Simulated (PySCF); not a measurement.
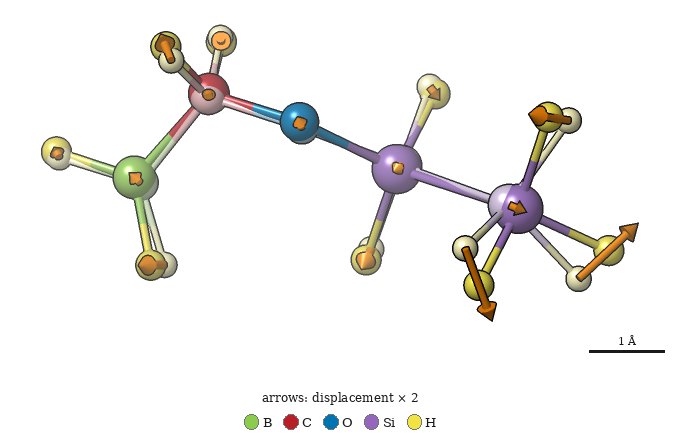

This is a relaxation of CH9BOSi2. The starting structure is drawn faded, the final one solid; orange arrows show the displacements, magnified 2 times. The two geometries are superimposed by the best rigid fit.

Style: ball-and-stick. Shown at a tilt.

The start comes from GFN2-xTB. Its atoms were then displaced at random by about 0.01 Å.

Theory: PySCF, PBE0-D3(BJ)/def2-SVP geometry optimisation, gas phase. 

Question: What did the optimiser do to the structure, and how much energy did it gain?

Answer: The largest move after the best rigid fit is that of an H atom, 0.59 Å. By element the largest moves are H 0.59 Å, Si 0.14 Å, B 0.12 Å, O 0.11 Å, C 0.09 Å. Among the contacts that change: Si–Si 2.254 → 2.338 Å, B–H 1.145 → 1.208 Å, H–Si 1.440 → 1.497 Å, H–Si 1.462 → 1.502 Å. Among the angles between lasting bonds that change: C–O–Si 129.9° → 123.2°, Si–Si–H 118.0° → 111.5°, Si–Si–H 116.7° → 110.3°. Among other motions, groups turn about Si–Si by about 25°. Over 14 geometry steps the energy falls by 34.1 kJ/mol.

Timing: the PBE0-D3(BJ)/def2-SVP geometry optimisation behind this (14 atoms in its input) took 86 s of wall time on one thread of Arm Neoverse V1, with a peak memory of 0.51 GiB. The host was shared with other jobs, which can slow a run.
